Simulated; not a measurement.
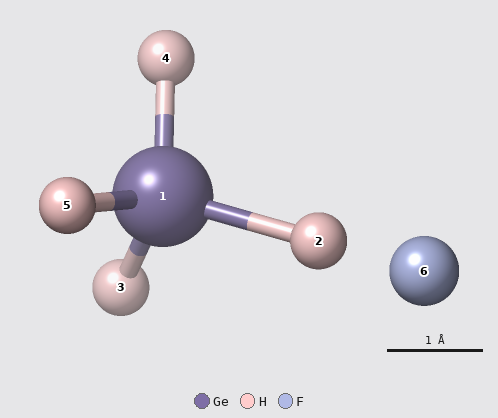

**Figure 1.** The structure as given in the input (ball-and-stick view, seen at a tilt; atoms are numbered from 1 in the order of the input). Sticks mark near contacts.

## Run report: GeH$_{4}$F, geometry relaxation

System: GeH$_{4}$F, multiplicity 2.
Method: UKS CAM-B3LYP-D4/def2-SVP.

The input holds or restrains some coordinates. It belongs to a series of runs on one base structure; here: pulled along the bonds that form and break, towards end A. Figures and captions count atoms from 1; the log counts them from 0 in places.

**The input**
```yaml
crystal:
  periodic: [false, false, false]
  atoms:
    - { symbol: Ge, position_ang: [0.0, 0.0, 0.0] }
    - { symbol: H, position_ang: [0.0, 0.0, 1.8] }
    - { symbol: H, position_ang: [1.4616, 0.0, -0.5162] }
    - { symbol: H, position_ang: [-0.73, 1.2648, -0.5162] }
    - { symbol: H, position_ang: [-0.73, -1.2648, -0.5162] }
    - { symbol: F, position_ang: [0.0, 0.0, 3.02] }
magnetization:
  spin_polarized: true
  initial_magnetization: 1
basis:
  gaussian: { orbitals: def2-SVP }
hamiltonian:
  xc: cam_b3lyp
  dispersion: d4
relax:
  f_tol: 0.15
  max_steps: 25
  restrain:
    - { distance: [1, 5], at: 2.12, k: 30.0 }
    - { distance: [0, 1], at: 1.55, k: 30.0 }
```

Launched with:
```bash
dft run input.yaml --threads 2 --pin off --max-ram 3072MiB --backend cpu --events-out ev --progress --plain --runs-dir out
```

**Log**
```
The last accepted step is kept in [file] (removed where the run ends without a failure and the disk answers)
Engine: dft, aarch64-unknown-linux-gnu
Functional definition: CAM-B3LYP
  parameter alpha = 0.19
  parameter beta = 0.46
  parameter omega = 0.33/bohr
  parameter ac = 0.81
  exchange = (1 - alpha - beta)*b88_x + beta*b88_x_sr(omega) + alpha*exact_x + beta*exact_x_lr(omega)
  correlation = (1 - ac)*vwn5_c + ac*lyp_c
711 factors; integrals over basis functions are off by at most 4.6e-4 eV
197 factors; integrals over basis functions are off by at most 4.6e-6 eV
mean field evaluation 1: about -59288.6152 eV, gradient 2.5e1 eV
mean field evaluation 2: about -59286.4741 eV, gradient 3.8e1 eV
mean field evaluation 4: about -59290.7682 eV, gradient 1.4e0 eV
mean field evaluation 8: about -59290.7818 eV, gradient 3.5e-2 eV
mean field evaluation 16: about -59290.7818 eV, gradient 9.2e-6 eV
mean field -59290.78181862 eV, -2178.8960430989 hartree, gradient 9.2e-6 eV, S^2 0.757658; 0 other end points of the search recorded, 0 dependent functions left out
the calculation of the forces begins
reference -59290.78191682 eV, -2178.8960467077 hartree; 23, 22 occupied and 43, 44 virtual orbitals, 711 factors
relax step   1: F+E_penalty+E_count = -59290.82638278 eV  Δ(F+E_penalty+E_count) = +0.000e0 eV  max|allowed force component| = 3.191e0 eV/Å  E_restraint = 13.08750000 eV  max|allowed force component, restraints' pulls added| = 3.136e1 eV/Å  Δτ_max = 0.0000 Å  (31 SCF iters, accepted)
  distance H 1 - F 5 = 1.2200 Å
  distance Ge 0 - H 1 = 1.8000 Å
these checks for a lower state are left out or cut short: starts, cluster_reference, orbital_swaps, neighbouring_geometries, increment
711 factors; integrals over basis functions are off by at most 6.6e-4 eV
197 factors; integrals over basis functions are off by at most 4.9e-6 eV
mean field -59290.14507301 eV, -2178.8726431294 hartree, gradient 1.9e-5 eV, S^2 0.757418; 0 other end points of the search recorded, 0 dependent functions left out
the calculation of the forces begins
reference -59290.14517367 eV, -2178.8726468286 hartree; 23, 22 occupied and 43, 44 virtual orbitals, 711 factors
relax step   2: F+E_penalty+E_count = -59290.18767293 eV  Δ(F+E_penalty+E_count) = +6.387e-1 eV  max|allowed force component| = 1.111e0 eV/Å  E_restraint = 4.58108880 eV  max|allowed force component, restraints' pulls added| = 1.736e1 eV/Å  Δτ_max = 0.1948 Å  (41 SCF iters, accepted)
  distance H 1 - F 5 = 1.5702 Å
  distance Ge 0 - H 1 = 1.6060 Å
these checks for a lower state are left out or cut short: starts, cluster_reference, orbital_swaps, neighbouring_geometries, increment
711 factors; integrals over basis functions are off by at most 6.9e-4 eV
197 factors; integrals over basis functions are off by at most 5.2e-6 eV
mean field evaluation 32: about -59289.8697 eV, gradient 2.3e-4 eV
mean field -59289.86974147 eV, -2178.8625248820 hartree, gradient 6.4e-6 eV, S^2 0.752813; 0 other end points of the search recorded, 0 dependent functions left out
the calculation of the forces begins
reference -59289.86983968 eV, -2178.8625284911 hartree; 23, 22 occupied and 43, 44 virtual orbitals, 711 factors
relax step   3: F+E_penalty+E_count = -59289.91115550 eV  Δ(F+E_penalty+E_count) = +2.765e-1 eV  max|allowed force component| = 1.611e0 eV/Å  E_restraint = 0.68593649 eV  max|allowed force component, restraints' pulls added| = 5.681e0 eV/Å  Δτ_max = 0.1902 Å  (56 SCF iters, accepted)
  distance H 1 - F 5 = 1.9154 Å
  distance Ge 0 - H 1 = 1.4878 Å
these checks for a lower state are left out or cut short: starts, cluster_reference, orbital_swaps, neighbouring_geometries, increment
711 factors; integrals over basis functions are off by at most 6.4e-4 eV
197 factors; integrals over basis functions are off by at most 5.5e-6 eV
mean field -59289.82919589 eV, -2178.8610348593 hartree, gradient 1.8e-7 eV, S^2 0.752057; 0 other end points of the search recorded, 0 dependent functions left out
the calculation of the forces begins
reference -59289.82929470 eV, -2178.8610384906 hartree; 23, 22 occupied and 43, 44 virtual orbitals, 711 factors
relax step   4: F+E_penalty+E_count = -59289.86908218 eV  Δ(F+E_penalty+E_count) = +4.207e-2 eV  max|allowed force component| = 3.984e-1 eV/Å  E_restraint = 0.00474408 eV  max|allowed force component, restraints' pulls added| = 2.911e-1 eV/Å  Δτ_max = 0.1977 Å  (93 SCF iters, accepted)
  distance H 1 - F 5 = 2.1058 Å
  distance Ge 0 - H 1 = 1.5393 Å
these checks for a lower state are left out or cut short: starts, cluster_reference, orbital_swaps, neighbouring_geometries, increment
711 factors; integrals over basis functions are off by at most 6.5e-4 eV
197 factors; integrals over basis functions are off by at most 5.5e-6 eV
mean field -59289.82875663 eV, -2178.8610187167 hartree, gradient 2.9e-7 eV, S^2 0.752045; 0 other end points of the search recorded, 0 dependent functions left out
the calculation of the forces begins
reference -59289.82885562 eV, -2178.8610223546 hartree; 23, 22 occupied and 43, 44 virtual orbitals, 711 factors
relax step   5: F+E_penalty+E_count = -59289.86854459 eV  Δ(F+E_penalty+E_count) = +5.376e-4 eV  max|allowed force component| = 3.176e-1 eV/Å  E_restraint = 0.00181910 eV  max|allowed force component, restraints' pulls added| = 3.579e-2 eV/Å  Δτ_max = 0.0185 Å  (94 SCF iters, accepted)
  distance H 1 - F 5 = 2.1093 Å
  distance Ge 0 - H 1 = 1.5474 Å
711 factors; integrals over basis functions are off by at most 6.5e-4 eV
197 factors; integrals over basis functions are off by at most 5.5e-6 eV
mean field evaluation 64: about -59289.6877 eV, gradient 5.5e0 eV
mean field evaluation 96: about -59289.7730 eV, gradient 1.9e-1 eV
```

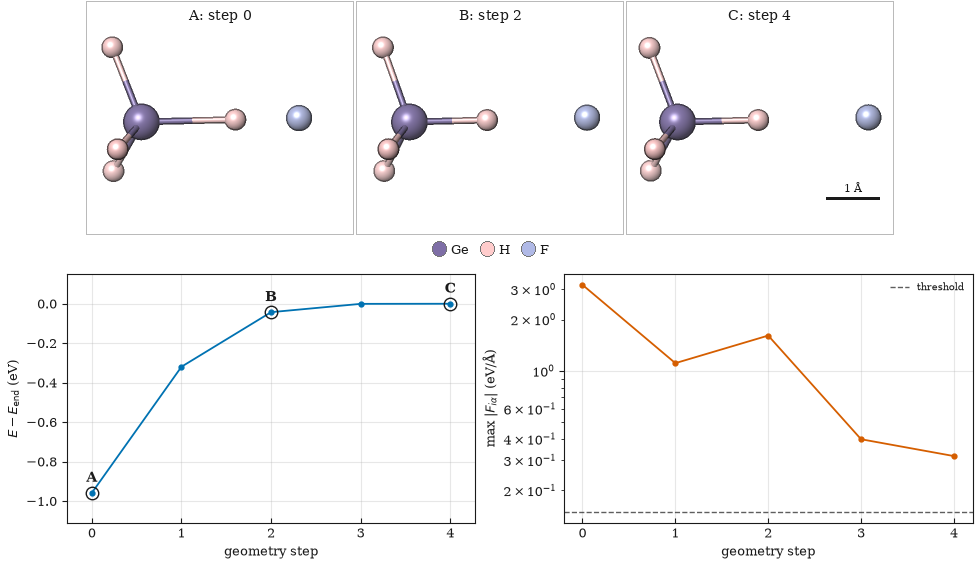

**Figure 2.** Frames of the restrained relaxation (ball-and-stick view, seen at a tilt) above the curves, on which the letters mark them (the first geometry is step 0 here and step 1 in the log).

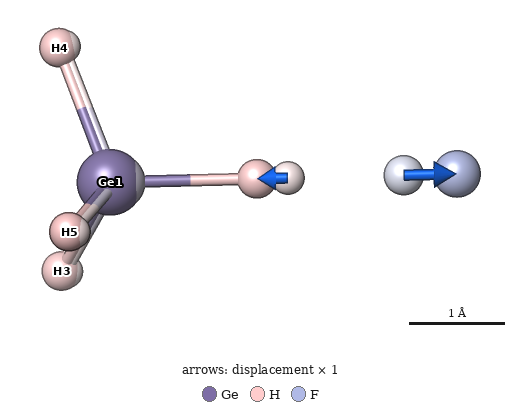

**Figure 3.** Start (faint) and end (solid) with the displacements as blue arrows, at true length (ball-and-stick view, seen at a tilt). The two geometries are laid on each other by the best rigid fit. The largest move after the best rigid fit is that of F6, 0.56 Å. By element the largest moves are F 0.56 Å, H 0.33 Å, Ge 0.07 Å. Among the contacts that change: Ge1–H2 1.800 → 1.547 Å, Ge1–H3 1.550 → 1.532 Å. After 4 geometry steps the energy has risen by 0.958 eV. The largest force component goes from 3.2 to 0.32 eV/Å. (Atoms are counted from 1 in the order of the input.)

```
mean field -59289.82875663 eV, -2178.8610187167 hartree, gradient 2.9e-7 eV, S^2 0.752045; 5 other end points of the search recorded, 0 dependent functions left out
the calculation of the forces begins
reference -59289.82885562 eV, -2178.8610223546 hartree; 23, 22 occupied and 43, 44 virtual orbitals, 711 factors
Total energy: -59289.86864358 eV, -2178.8624845351 hartree
Atom 0 at     0.000319    -0.000000    -0.074877 Å, force     0.000091     0.000000     0.042634 eV/Å
Atom 1 at     0.000103     0.000000     1.472509 Å, force    -0.000031     0.000000     0.230559 eV/Å
Atom 2 at     1.450143     0.000000    -0.569137 Å, force     0.010864    -0.000000     0.014807 eV/Å
Atom 3 at    -0.724482     1.255519    -0.569453 Å, force    -0.005475     0.009446     0.014782 eV/Å
Atom 4 at    -0.724482    -1.255519    -0.569453 Å, force    -0.005475    -0.009446     0.014782 eV/Å
Atom 5 at    -0.000000    -0.000000     3.581811 Å, force     0.000025    -0.000000    -0.317564 eV/Å
Dipole moment:     0.000013     0.000000    -0.191438 e Å
```

**Trajectory as extended XYZ (Å, eV, eV/Å), 5 frames, from step=1 to step=5**
```
6
Properties=species:S:1:pos:R:3:forces:R:3 step=1 energy=-59290.82638
Ge    0.0000    0.0000    0.0000    0.0183   0.0000  -0.8032
H     0.0000    0.0000    1.8000    0.0001   0.0000   3.1377
H     1.4616    0.0000   -0.5162   -0.1855   0.0000   0.2895
H    -0.7300    1.2648   -0.5162    0.0836  -0.1450   0.2834
H    -0.7300   -1.2648   -0.5162    0.0836   0.1450   0.2834
F     0.0000    0.0000    3.0200   -0.0001   0.0000  -3.1909
6
Properties=species:S:1:pos:R:3:forces:R:3 step=2 energy=-59290.18767
Ge    0.0003    0.0000   -0.0008    0.0060   0.0000  -0.2471
H     0.0000    0.0000    1.6052    0.0002   0.0000   0.8132
H     1.4585    0.0000   -0.5027   -0.1361   0.0000   0.1831
H    -0.7286    1.2624   -0.5028    0.0649  -0.1118   0.1808
H    -0.7286   -1.2624   -0.5028    0.0649   0.1118   0.1808
F     0.0000    0.0000    3.1754    0.0000   0.0000  -1.1108
6
Properties=species:S:1:pos:R:3:forces:R:3 step=3 energy=-59289.91116
Ge    0.0003    0.0000   -0.0376    0.0035   0.0000  -0.9644
H     0.0001    0.0000    1.4502    0.0001   0.0000   1.6109
H     1.4579    0.0000   -0.5022    0.0106   0.0000  -0.0622
H    -0.7283    1.2619   -0.5023   -0.0071   0.0131  -0.0638
H    -0.7283   -1.2619   -0.5023   -0.0071  -0.0131  -0.0638
F     0.0000    0.0000    3.3656    0.0000   0.0000  -0.4566
6
Properties=species:S:1:pos:R:3:forces:R:3 step=4 energy=-59289.86908
Ge    0.0003    0.0000   -0.0818   -0.0006   0.0000   0.0459
H     0.0001    0.0000    1.4576    0.0000   0.0000   0.3984
H     1.4559    0.0000   -0.5557    0.0030   0.0000  -0.0400
H    -0.7274    1.2605   -0.5560   -0.0012   0.0022  -0.0399
H    -0.7274   -1.2605   -0.5560   -0.0012  -0.0022  -0.0399
F     0.0000    0.0000    3.5633    0.0000   0.0000  -0.3245
6
Properties=species:S:1:pos:R:3:forces:R:3 step=5 energy=-59289.86854
Ge    0.0003    0.0000   -0.0749    0.0001   0.0000   0.0426
H     0.0001    0.0000    1.4725    0.0000   0.0000   0.2306
H     1.4501    0.0000   -0.5691    0.0109   0.0000   0.0148
H    -0.7245    1.2555   -0.5695   -0.0055   0.0094   0.0148
H    -0.7245   -1.2555   -0.5695   -0.0055  -0.0094   0.0148
F     0.0000    0.0000    3.5818    0.0000   0.0000  -0.3176
```

**Results in brief**

```json
{"quantity": "outcome", "value": "converged under the restraints of the input"}
{"quantity": "total energy", "value": "−59289.8686 eV"}
{"quantity": "mean-field energy", "value": "−59289.8289 eV"}
{"quantity": "⟨S²⟩", "value": "0.752"}
{"quantity": "largest force (length of the vector) at the end, held atoms and coordinates included", "value": "0.318 eV/Å"}
{"quantity": "hardware", "value": "2 threads of Arm Neoverse V1, 24 GiB of memory available, shared host"}
{"quantity": "wall time", "value": "17 s (CPU time 33 s)"}
{"quantity": "peak memory", "value": "0.19 GiB"}
```
